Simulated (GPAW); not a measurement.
# A Mo chain with an H atom bridging one bond: transmission at several levels

Aim: T(E), conductance and thermopower of a Mo chain with an H atom bridging one bond, and what cheaper settings cost in accuracy.

Program: GPAW 26.7.0. Level of theory: GPAW LCAO, PAW setups; Landauer transmission from Green's functions with principal layers (ASE), zero bias. Results are calculated unless marked as measured.

### Step 1. Set-up

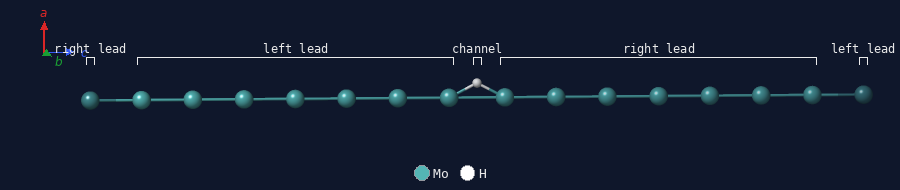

Start, viewed from the side, with the c axis across the page; molybdenum teal, hydrogen white. Some periodic images of atoms are drawn too.

The cell holds 15 atoms: 14 Mo and 1 H. Cell: a = 9.000 Å, b = 9.000 Å, c = 31.700 Å, α = 90.0°, β = 90.0°, γ = 90.0°. Regions: left lead, 7 atoms (7 Mo); channel, 1 atom (1 H); right lead, 7 atoms (7 Mo). Vacuum lies along a and b. The structure is stacked along c, and the current runs across the ab planes.

### Step 2. GPAW, dzp

The script solves lead and junction separately, takes H and S in the orbital basis, and joins semi-infinite leads through their self-energies; the dzp basis is the working standard.

Contents of run.py:

```python
import json
import numpy as np
from ase import Atoms
from ase.transport.calculators import TransportCalculator
from gpaw import GPAW, FermiDirac
from gpaw.lcao.tools import get_lcao_hamiltonian
from scipy.linalg import eigh

# The junction with lead layers at both ends, along the third cell vector
device = Atoms(
    ['Mo', 'Mo', 'Mo', 'Mo', 'Mo', 'Mo', 'Mo', 'H', 'Mo', 'Mo', 'Mo', 'Mo', 'Mo', 'Mo', 'Mo'],
    positions=[
        [4.50000, 4.50000, 1.12500],
        [4.50000, 4.50000, 3.37500],
        [4.50000, 4.50000, 5.62500],
        [4.50000, 4.50000, 7.87500],
        [4.50000, 4.50000, 10.12500],
        [4.50000, 4.50000, 12.37500],
        [4.50000, 4.50000, 14.62500],
        [5.13847, 4.50000, 15.85000],
        [4.50000, 4.50000, 17.07500],
        [4.50000, 4.50000, 19.32500],
        [4.50000, 4.50000, 21.57500],
        [4.50000, 4.50000, 23.82500],
        [4.50000, 4.50000, 26.07500],
        [4.50000, 4.50000, 28.32500],
        [4.50000, 4.50000, 30.57500]],
    cell=[[9.0, 0.0, 0.0], [0.0, 9.0, 0.0], [0.0, 0.0, 31.7]],
    pbc=True)

# One principal layer of the lead: the first 5 atoms of the device
lead = Atoms(
    ['Mo', 'Mo', 'Mo', 'Mo', 'Mo'],
    positions=[
        [4.50000, 4.50000, 1.12500],
        [4.50000, 4.50000, 3.37500],
        [4.50000, 4.50000, 5.62500],
        [4.50000, 4.50000, 7.87500],
        [4.50000, 4.50000, 10.12500]],
    cell=[[9.0, 0.0, 0.0], [0.0, 9.0, 0.0], [0.0, 0.0, 11.25]],
    pbc=True)

settings = dict(mode='lcao', basis='dzp', xc='PBE', h=0.2,
                occupations=FermiDirac(0.1), maxiter=250,
                mixer=dict(beta=0.1, nmaxold=8, weight=100.0),
                convergence=dict(density=0.0001))
energies = np.arange(-2, 2 + 1e-9, 0.05)
eta = 0.0001
n1, n2 = 1, 1
# k and -k transmit alike, so half of the mesh across the current serves
mesh = [(i, j) for i in range(n1) for j in range(n2) if (i, j) <= (-i % n1, -j % n2)]
weights = np.array([1 if (i, j) == (-i % n1, -j % n2) else 2 for i, j in mesh]) / (n1 * n2)

# [... helper functions left out ...]
fermi_lead = ground_state(lead, (1, 1, 10), 'lead.txt')
fermi_device = ground_state(device, (1, 1, 3), 'device.txt')
# [... loop over the mesh left out, but for ...]
        # Shift the lead onto the potential of the device's first layer
        shift = ((H[:, 0, 0] - H0[:, 0, 0]) / S0[0, 0]).real.mean()
# [...]
kT = 8.617333e-5 * 500
bias = [0.1, 0.2, 0.5, 1.0, 1.5, 2.0]
# [... integrals and printing left out ...]
```

Started as:

```bash
> OMP_NUM_THREADS=1 OPENBLAS_NUM_THREADS=1 python run.py
```

What it wrote:

```text
basis functions: device 411, principal layer 145
Fermi level: lead -2.7421 eV, device -2.7446 eV; lead shifted by 0.0037 eV
largest coupling past the next layer 2.80e-05 eV, largest misfit of the first layer 0.021 eV
  E-E_F (eV)   T (one spin)  [channel counts left out]
    -2.000    2.3576e+00
    -1.950    2.3580e+00
    -1.900    2.3563e+00
    -1.850    2.3520e+00
    -1.800    2.3445e+00
    -1.750    2.3326e+00
    -1.700    2.3151e+00
    -1.650    2.2861e+00
    -1.600    2.2392e+00
    -1.550    2.1476e+00
    -1.500    3.0980e+00
    -1.450    3.0083e+00
    -1.400    3.1192e+00
    -1.350    3.1847e+00
    -1.300    3.2275e+00
    -1.250    3.2573e+00
[...]
1.650    3.5239e+00
     1.700    3.5111e+00
     1.750    3.4941e+00
     1.800    3.4699e+00
     1.850    3.4320e+00
     1.900    3.3622e+00
     1.950    3.2003e+00
     2.000    2.3144e+00
conductance at 500 K: 5.3895 G0 a cell; thermopower -0.03397 uV/K
current from the zero-bias T(E) at 0.1 V: 41.756 uA
current from the zero-bias T(E) at 0.2 V: 83.499 uA
current from the zero-bias T(E) at 0.5 V: 208.51 uA
current from the zero-bias T(E) at 1.0 V: 414.62 uA
current from the zero-bias T(E) at 1.5 V: 611.94 uA
current from the zero-bias T(E) at 2.0 V: 783.33 uA
```

Run time: 6.9 min. Hardware: 1 thread of Arm Neoverse N1, shared host; peak memory 1.3 GiB.

This step gave:

```
conductance                                    : 5.390 G₀
largest coupling past the next principal layer : 2.80e-5 eV
largest misfit of the first principal layer    : 0.02144 eV
shift that aligns the lead                     : 0.003735 eV
basis functions of the junction                : 411
basis functions of a principal layer           : 145
transmission at the Fermi level (one spin)     : 5.392
```

One spin. The transmission, zone mean by energy, zero at the Fermi level:

| energy (eV) | transmission, zone mean |
| --- | --- |
| -2.0000 | 2.36 |
| -1.7500 | 2.33 |
| -1.5000 | 3.10 |
| -1.2500 | 3.26 |
| -1.0000 | 3.33 |
| -0.7500 | 4.52 |
| -0.5000 | 5.19 |
| -0.2500 | 5.37 |
| 0.0000 | 5.39 |
| 0.0500 | 5.39 |
| 0.2500 | 5.37 |
| 0.5000 | 5.33 |
| 0.7500 | 5.25 |
| 1.0000 | 5.11 |
| 1.2500 | 4.55 |
| 1.5000 | 3.55 |
| 1.7500 | 3.49 |
| 2.0000 | 2.31 |

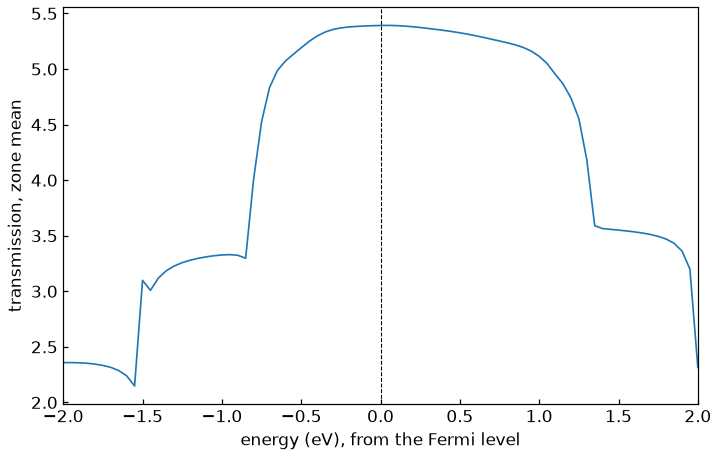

Transmission, zone mean against energy.

Not self-consistent under bias; the bias window is split evenly. The current through one cell, from the zero-bias transmission by bias:

| bias (V) | current through one cell, from the zero-bias transmission (mA) |
| --- | --- |
| 0.100 | 0.0418 |
| 0.200 | 0.0835 |
| 0.500 | 0.209 |
| 1.000 | 0.415 |
| 1.500 | 0.612 |
| 2.000 | 0.783 |

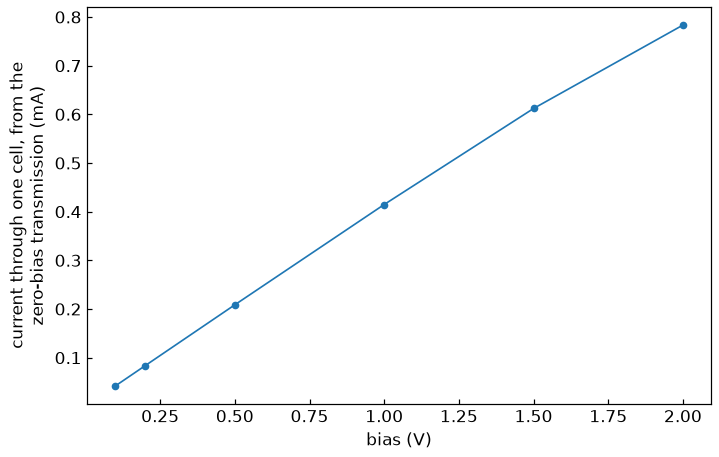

Current through one cell, from the zero-bias transmission, plotted against bias.

The transmission of the three most open eigenchannels by energy, zero at the Fermi level:

| energy (eV) | channel 1 | channel 2 | channel 3 |
| --- | --- | --- | --- |
| -2.0000 | 0.979 | 0.955 | 0.423 |
| -1.7500 | 0.977 | 0.951 | 0.405 |
| -1.5000 | 0.975 | 0.950 | 0.615 |
| -1.2500 | 0.977 | 0.954 | 0.887 |
| -1.0000 | 0.983 | 0.963 | 0.922 |
| -0.7500 | 0.994 | 0.988 | 0.939 |
| -0.5000 | 0.995 | 0.984 | 0.945 |
| -0.2500 | 0.993 | 0.973 | 0.947 |
| 0.0000 | 0.992 | 0.965 | 0.942 |
| 0.2500 | 0.990 | 0.964 | 0.936 |
| 0.5000 | 0.987 | 0.963 | 0.930 |
| 0.7500 | 0.985 | 0.963 | 0.923 |
| 1.0000 | 0.985 | 0.963 | 0.916 |
| 1.2500 | 0.987 | 0.964 | 0.906 |
| 1.5000 | 0.991 | 0.969 | 0.891 |
| 1.7500 | 0.997 | 0.975 | 0.873 |
| 2.0000 | 0.984 | 0.847 | 0.477 |

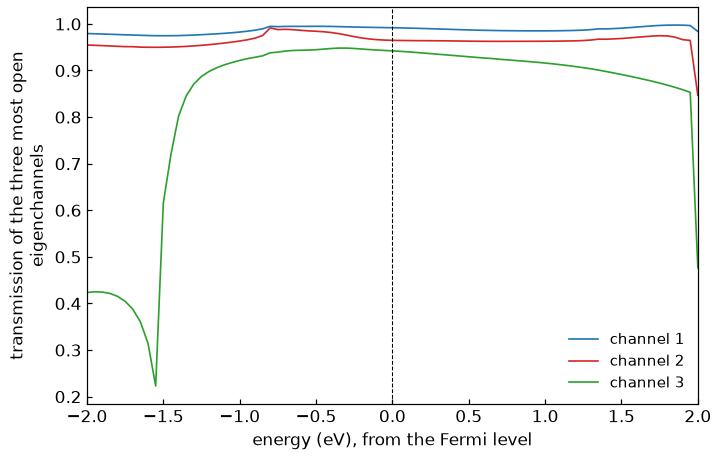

Transmission of the three most open eigenchannels against energy.

Couplings past the next layer reach 2.8e-5 eV, small enough to drop; the matrix elements of the cell's first layer differ from the bulk lead's by up to 0.021 eV. That layer keeps its own values in the calculation, and only beyond it is the lead taken as perfect. The Fermi levels of lead and junction count from different zeros of potential, one for each periodic cell; with both set to zero, the small remaining shift is what aligns them. By hand: G = 5.390 × 77.48 μS = 418 μS, a resistance of 2.39 kΩ; at 0.1 V a linear junction would pass 41.8 μA, and the integral over the bias window gives 41.8 μA.

### Step 3. GPAW, szp: basis = "szp(dzp)"

One radial function a shell plus polarisation makes the matrices smaller; the question is what that costs.

run.py: that of step 2 with these lines changed.

```diff
@@ -42,3 +42,3 @@
 
-settings = dict(mode='lcao', basis='dzp', xc='PBE', h=0.2,
+settings = dict(mode='lcao', basis='szp(dzp)', xc='PBE', h=0.2,
                 occupations=FermiDirac(0.1), maxiter=250,
```

What it wrote:

```text
basis functions: device 228, principal layer 80
Fermi level: lead -2.9192 eV, device -2.9212 eV; lead shifted by 0.0032 eV
largest coupling past the next layer 2.79e-05 eV, largest misfit of the first layer 0.023 eV
  E-E_F (eV)   T (one spin)  [channel counts left out]
    -2.000    2.3879e+00
    -1.950    2.3904e+00
    -1.900    2.3915e+00
    -1.850    2.3911e+00
    -1.800    2.3891e+00
    -1.750    2.3852e+00
    -1.700    2.3785e+00
    -1.650    2.3693e+00
    -1.600    2.3562e+00
    -1.550    2.3376e+00
    -1.500    2.3107e+00
    -1.450    2.2701e+00
    -1.400    2.2029e+00
    -1.350    2.0674e+00
    -1.300    2.8021e+00
    -1.250    2.9682e+00
[...]
1.650    3.5410e+00
     1.700    3.5358e+00
     1.750    3.5299e+00
     1.800    3.5229e+00
     1.850    3.5138e+00
     1.900    3.5018e+00
     1.950    3.4856e+00
     2.000    3.4626e+00
conductance at 500 K: 5.3877 G0 a cell; thermopower -0.08375 uV/K
current from the zero-bias T(E) at 0.1 V: 41.741 uA
current from the zero-bias T(E) at 0.2 V: 83.464 uA
current from the zero-bias T(E) at 0.5 V: 208.37 uA
current from the zero-bias T(E) at 1.0 V: 414.17 uA
current from the zero-bias T(E) at 1.5 V: 610.82 uA
current from the zero-bias T(E) at 2.0 V: 781.07 uA
```

The job ended after 4.5 min (1 thread; peak memory 1.2 GiB).

This step gave:

- conductance: 5.388 G₀
- largest coupling past the next principal layer: 2.79e-5 eV
- largest misfit of the first principal layer: 0.02310 eV
- shift that aligns the lead: 0.003248 eV
- basis functions of the junction: 228
- basis functions of a principal layer: 80
- transmission at the Fermi level (one spin): 5.391

One spin. Table of transmission, zone mean by energy, zero at the Fermi level:

| energy (eV) | transmission, zone mean |
| --- | --- |
| -2.0000 | 2.39 |
| -1.7500 | 2.39 |
| -1.5000 | 2.31 |
| -1.2500 | 2.97 |
| -1.0000 | 3.27 |
| -0.7500 | 4.47 |
| -0.5000 | 5.17 |
| -0.2500 | 5.36 |
| 0.0000 | 5.39 |
| 0.0500 | 5.39 |
| 0.2500 | 5.37 |
| 0.5000 | 5.32 |
| 0.7500 | 5.24 |
| 1.0000 | 5.08 |
| 1.2500 | 4.30 |
| 1.5000 | 3.55 |
| 1.7500 | 3.53 |
| 2.0000 | 3.46 |

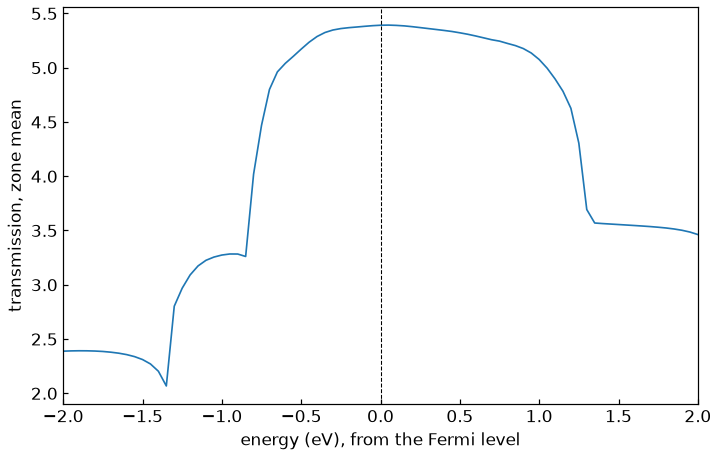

Transmission, zone mean, plotted against energy.

Not self-consistent under bias; the bias window is split evenly. Current through one cell, from the zero-bias transmission against bias:

| bias (V) | current through one cell, from the zero-bias transmission (mA) |
| --- | --- |
| 0.100 | 0.0417 |
| 0.200 | 0.0835 |
| 0.500 | 0.208 |
| 1.000 | 0.414 |
| 1.500 | 0.611 |
| 2.000 | 0.781 |

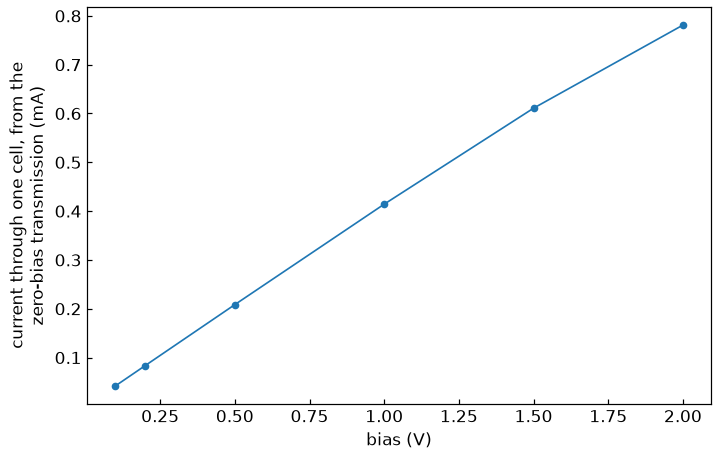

Current through one cell, from the zero-bias transmission, plotted against bias.

Transmission of the three most open eigenchannels against energy, zero at the Fermi level:

| energy (eV) | channel 1 | channel 2 | channel 3 |
| --- | --- | --- | --- |
| -2.000 | 0.978 | 0.957 | 0.453 |
| -1.800 | 0.976 | 0.953 | 0.461 |
| -1.600 | 0.974 | 0.951 | 0.431 |
| -1.400 | 0.974 | 0.953 | 0.276 |
| -1.200 | 0.974 | 0.958 | 0.784 |
| -1.000 | 0.978 | 0.965 | 0.894 |
| -0.800 | 0.992 | 0.991 | 0.924 |
| -0.600 | 0.990 | 0.986 | 0.943 |
| -0.400 | 0.991 | 0.980 | 0.949 |
| -0.200 | 0.989 | 0.965 | 0.946 |
| 0.000 | 0.989 | 0.961 | 0.944 |
| 0.200 | 0.988 | 0.960 | 0.941 |
| 0.400 | 0.985 | 0.960 | 0.936 |
| 0.600 | 0.982 | 0.958 | 0.930 |
| 0.800 | 0.980 | 0.957 | 0.923 |
| 1.000 | 0.980 | 0.957 | 0.915 |
| 1.200 | 0.981 | 0.959 | 0.905 |
| 1.400 | 0.984 | 0.961 | 0.892 |
| 1.600 | 0.986 | 0.963 | 0.878 |
| 1.800 | 0.991 | 0.967 | 0.863 |
| 2.000 | 0.995 | 0.966 | 0.842 |

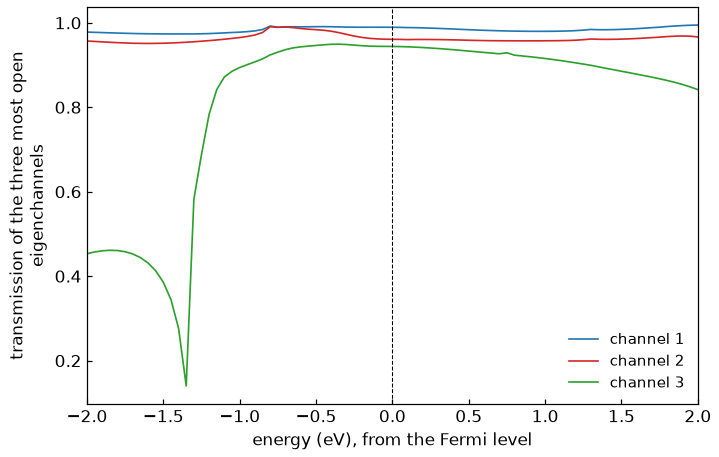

Transmission of the three most open eigenchannels, plotted against energy.

The conductance equals that of the dzp run to 0.2 %.

### Step 4. Minimal basis

One function for each valence shell of the setup, as for a first survey of a large system.

run.py: that of step 3 with these lines changed.

```diff
@@ -42,3 +42,3 @@
 
-settings = dict(mode='lcao', basis='szp(dzp)', xc='PBE', h=0.2,
+settings = dict(mode='lcao', basis='sz(dzp)', xc='PBE', h=0.2,
                 occupations=FermiDirac(0.1), maxiter=250,
```

What it wrote:

```text
basis functions: device 183, principal layer 65
Fermi level: lead -2.9953 eV, device -2.9960 eV; lead shifted by 0.0047 eV
largest coupling past the next layer 2.78e-05 eV, largest misfit of the first layer 0.024 eV
  E-E_F (eV)   T (one spin)  [channel counts left out]
    -2.000    2.3937e+00
    -1.950    2.3953e+00
    -1.900    2.3954e+00
[...]
1.950    3.4598e+00
     2.000    3.4495e+00
conductance at 500 K: 5.3472 G0 a cell; thermopower -0.1331 uV/K
current from the zero-bias T(E) at 0.1 V: 41.428 uA
current from the zero-bias T(E) at 0.2 V: 82.84 uA
current from the zero-bias T(E) at 0.5 V: 206.86 uA
current from the zero-bias T(E) at 1.0 V: 411.51 uA
current from the zero-bias T(E) at 1.5 V: 607.37 uA
current from the zero-bias T(E) at 2.0 V: 776.98 uA
```

Wall time 3.5 min (1 thread); peak memory 1.2 GiB.

Numbers from this step:

| Quantity | Value |
| --- | --- |
| conductance | 5.347 G₀ |
| largest coupling past the next principal layer | 2.78e-5 eV |
| largest misfit of the first principal layer | 0.02424 eV |
| shift that aligns the lead | 0.004744 eV |
| basis functions of the junction | 183 |
| basis functions of a principal layer | 65 |
| transmission at the Fermi level (one spin) | 5.350 |

One spin. Transmission, zone mean against energy, zero at the Fermi level:

| energy (eV) | transmission, zone mean |
| --- | --- |
| -2.0000 | 2.39 |
| -1.7500 | 2.40 |
| -1.5000 | 2.31 |
| -1.2500 | 2.98 |
| -1.0000 | 3.26 |
| -0.7500 | 4.48 |
| -0.5000 | 5.15 |
| -0.2500 | 5.32 |
| 0.0000 | 5.35 |
| 0.0500 | 5.35 |
| 0.2500 | 5.34 |
| 0.5000 | 5.29 |
| 0.7500 | 5.21 |
| 1.0000 | 5.04 |
| 1.2500 | 4.10 |
| 1.5000 | 3.51 |
| 1.7500 | 3.49 |
| 2.0000 | 3.45 |

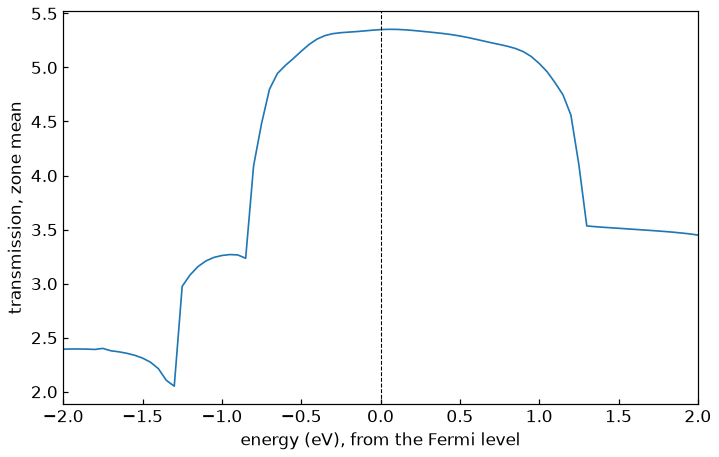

Transmission, zone mean against energy.

The conductance, 5.35 G₀, lies 0.8 % below that of the dzp run.

### Step 5. LDA in the dzp basis: xc = "LDA"

Back in the dzp basis, the functional changes from PBE to LDA, to set the spread between functionals beside that between bases.

run.py: that of step 4 with these lines changed.

```diff
@@ -42,3 +42,3 @@
 
-settings = dict(mode='lcao', basis='sz(dzp)', xc='PBE', h=0.2,
+settings = dict(mode='lcao', basis='dzp', xc='LDA', h=0.2,
                 occupations=FermiDirac(0.1), maxiter=250,
```

What it wrote:

```text
basis functions: device 411, principal layer 145
Fermi level: lead -2.9955 eV, device -3.0032 eV; lead shifted by 0.0032 eV
largest coupling past the next layer 2.75e-05 eV, largest misfit of the first layer 0.023 eV
  E-E_F (eV)   T (one spin)  [channel counts left out]
    -2.000    2.3649e+00
    -1.950    2.3649e+00
    -1.900    2.3624e+00
[...]
1.950    3.2649e+00
     2.000    2.9599e+00
conductance at 500 K: 5.4191 G0 a cell; thermopower 0.003201 uV/K
current from the zero-bias T(E) at 0.1 V: 41.985 uA
current from the zero-bias T(E) at 0.2 V: 83.956 uA
current from the zero-bias T(E) at 0.5 V: 209.62 uA
current from the zero-bias T(E) at 1.0 V: 416.65 uA
current from the zero-bias T(E) at 1.5 V: 614.44 uA
current from the zero-bias T(E) at 2.0 V: 786.09 uA
```

Wall time 5.9 min (1 thread); peak memory 1.3 GiB.

This step gave:

```yaml
conductance: 5.419 G₀
largest_coupling_past_the_next_principal_layer: 2.75e-5 eV
largest_misfit_of_the_first_principal_layer: 0.02257 eV
shift_that_aligns_the_lead: 0.003214 eV
basis_functions_of_the_junction: 411
basis_functions_of_a_principal_layer: 145
transmission_at_the_fermi_level_one_spin: 5.421
```

The conductance, 5.42 G₀, lies 0.5 % above that of the dzp run.

### Step 6. The ladder

Times are for 1 thread of Arm Neoverse N1, shared host. The series side by side:

| no. | run | conductance (G₀) | time | memory (GiB) |
| --- | --- | --- | --- | --- |
| 1 | dzp | 5.390 | 6.9 min | 1.3 |
| 2 | szp | 5.388 | 4.5 min | 1.2 |
| 3 | sz | 5.347 | 3.5 min | 1.2 |
| 4 | dzp LDA | 5.419 | 5.9 min | 1.3 |

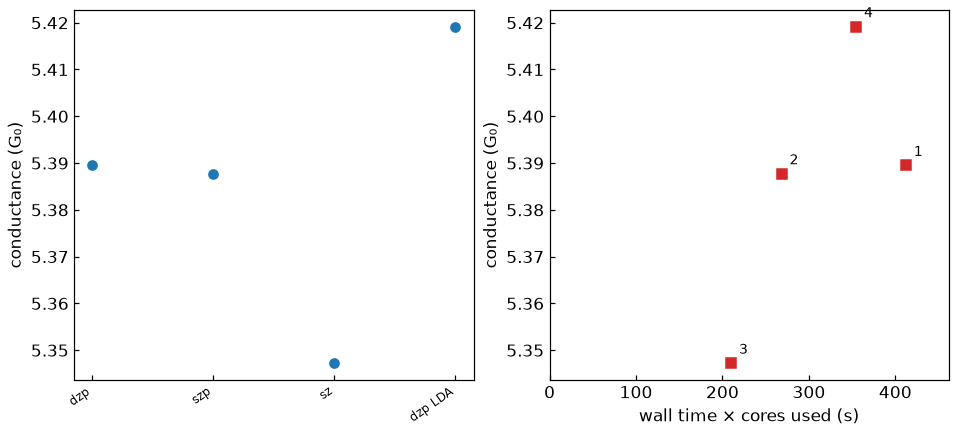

The series as plots; the last panel sets the first result against cost, with the runs numbered as in the table.

(Continued in part 2 of 2.)

[Logs are printed without paths, hosts, clocks, repeated set-up lines and the standing remarks that a program may print on its own settings, such as how far it seeks lower states.]

[Hosts, paths, dates, database ids (printed as entryN), source tags and the programs' standing remarks are cut or masked in the printed files.]
